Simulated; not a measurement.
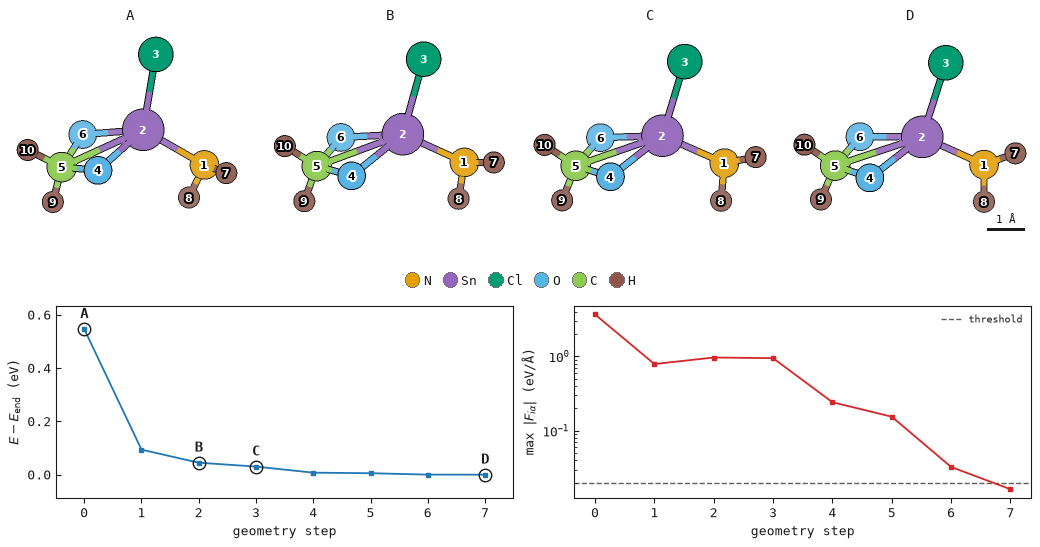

Frames of a relaxation of CH4ClNO2Sn, marked on the history of the run. Style: ball-and-stick. Shown at a tilt.

The run was meant to prepare an end point of a later path (hydrogen shift) calculation, from a guessed geometry; whether the relaxed structure still is that end point isn't judged here.

Computed with RKS B3LYP/def2-SVP.

The input:
```yaml
crystal:
  periodic: [false, false, false]
  atoms:
    - { symbol: "N", position_ang: [0.989, -1.9859, -0.6664] }
    - { symbol: Sn, position_ang: [0.8186, -0.123, 0.2773] }
    - { symbol: Cl, position_ang: [2.5733, 0.5504, 1.6478] }
    - { symbol: O, position_ang: [-0.8892, 0.3117, 0.9442] }
    - { symbol: C, position_ang: [-1.1614, 1.2825, -0.0634] }
    - { symbol: O, position_ang: [0.027, 1.3075, -0.8134] }
    - { symbol: H, position_ang: [0.9857, -2.6682, 0.0729] }
    - { symbol: H, position_ang: [0.0809, -2.0475, -1.2033] }
    - { symbol: H, position_ang: [-2.0264, 1.0374, -0.6431] }
    - { symbol: H, position_ang: [-1.3145, 2.284, 0.4504] }
basis:
  gaussian: { orbitals: def2-SVP }
hamiltonian:
  xc: b3lyp
relax:
  f_tol: 0.02
  max_steps: 50
```

Run as
```bash
dft run input.yaml --threads 2 --pin off --max-ram 3072MiB --backend cpu --events-out ev --progress --plain --runs-dir out
```

### What happens along the run?

The largest move after the best rigid fit is that of H7, 0.66 Å. Largest moves by element: H 0.66 Å, Cl 0.36 Å, O 0.30 Å, Sn 0.20 Å, C 0.18 Å, N 0.03 Å. Near-neighbour distances that change, for instance: Sn2–O4 1.884 → 2.025 Å, N1–Sn2 2.095 → 2.014 Å, Sn2–C5 2.452 → 2.507 Å, Sn2–O6 1.965 → 2.017 Å. Bond angles that change, for instance: Sn2–N1–H8 102.2° → 114.2°, N1–Sn2–Cl3 117.5° → 105.4°, N1–Sn2–C5 120.8° → 131.2°. Among other motions, torsion angles change about N1–Sn2 by about 35°. The energy falls by 0.547 eV in 7 geometry steps. The largest force component goes from 3.6 to 0.016 eV/Å. The run took 52 s on 2 threads of Intel(R) Xeon(R) Platinum 8375C CPU @ 2.90GHz (Ice Lake) (shared host), peak memory 0.34 GiB. From step 0 to 2: H7 moves most (0.37 Å), energy −0.502 eV. From step 2 to 3: H7 moves most (0.18 Å), energy −0.015 eV. From step 3 to 7: H7 moves most (0.13 Å), energy −0.030 eV.

```csv
step,"E − E(0), eV","largest force component, eV/Å"
0,0.0000,3.6491
1,-0.4527,0.7889
2,-0.5017,0.9650
3,-0.5163,0.9454
4,-0.5391,0.2423
5,-0.5412,0.1548
6,-0.5464,0.0327
7,-0.5466,0.0165
```
